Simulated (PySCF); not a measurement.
## Single-point calculation, with input and output: HF

System: HF.
Method: RKS-based PBE0, H def2-SVP, F def2-SVP; non-relativistic Hamiltonian; density fitting (PySCF 2.14.0).

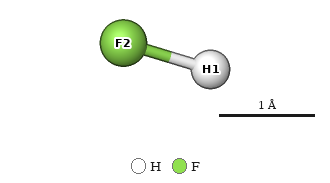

Figure 1. The structure as given in the input (ball-and-stick view, seen at an oblique angle; atoms are numbered from 1 in the order of the input). Bond lengths as drawn: F–H 1.01 Å.

Input:
```python
from pyscf import gto, scf, dft
mol = gto.M(atom='''
H      0.000000     0.000000     0.000000
F      0.000000     0.000000     1.008000''',
    basis={'H': 'def2-SVP', 'F': 'def2-SVP'},
    charge=0, spin=0)
mf = dft.RKS(mol, xc='PBE0')
mf.grids.atom_grid = (50, 194)
aux = {'H': 'def2-universal-JKFIT', 'F': 'def2-universal-JKFIT'}
mf = mf.density_fit(auxbasis=aux)
mf.conv_tol = 1e-08
mf.diis_space = 10
mf.max_cycle = 60
mf.init_guess = 'minao'
mf.verbose = 4
mf.kernel()
```

The script is an equivalent of the set-up of the self-consistent field. The run itself was carried out by a driver, which started from the orbitals of the step before it where there was one and computed the further properties.

Hardware: 1 thread of Arm Neoverse N1, 98 GiB of memory available, shared host.

Command:
```bash
OMP_NUM_THREADS=1 python axn.py task.json out
```

The program's output:
```
init E= -100.114341409703
  HOMO = -0.508850819988539  LUMO = 0.00107164436177687  gap/eV = 13.87570
cycle= 1 E= -100.199156472969  delta_E= -0.0848  |g|= 0.543  |ddm|= 0.944
  HOMO = -0.258335128762761  LUMO = 0.0527580350540395  gap/eV = 8.46528
cycle= 2 E= -100.170567564991  delta_E= 0.0286  |g|= 0.715  |ddm|= 0.712
  HOMO = -0.394613827721617  LUMO = 0.032312768340045  gap/eV = 11.61726
cycle= 3 E= -100.251320015835  delta_E= -0.0808  |g|= 0.0166  |ddm|= 0.389
  HOMO = -0.392339878075793  LUMO = 0.0370737655949718  gap/eV = 11.68494
cycle= 4 E= -100.251359607527  delta_E= -3.96e-05  |g|= 0.00353  |ddm|= 0.00906
  HOMO = -0.393055732841278  LUMO = 0.0369831482267209  gap/eV = 11.70195
cycle= 5 E= -100.251361345823  delta_E= -1.74e-06  |g|= 0.000256  |ddm|= 0.00171
  HOMO = -0.393137028798676  LUMO = 0.0369817631068994  gap/eV = 11.70413
cycle= 6 E= -100.251361357254  delta_E= -1.14e-08  |g|= 7.98e-06  |ddm|= 0.000158
  HOMO = -0.393136966778289  LUMO = 0.0369787185713442  gap/eV = 11.70404
cycle= 7 E= -100.251361357272  delta_E= -1.86e-11  |g|= 1.52e-06  |ddm|= 9.54e-06
  HOMO = -0.393137532240987  LUMO = 0.0369789063226333  gap/eV = 11.70406
Extra cycle  E= -100.251361357273  delta_E= -9.95e-14  |g|= 1.57e-06  |ddm|= 1.9e-06
converged SCF energy = -100.251361357273
```

Key numbers:

- outcome: converged
- SCF energy: −100.251361 hartree
- wall time: 0.6 s
- peak memory: 0.2 GiB
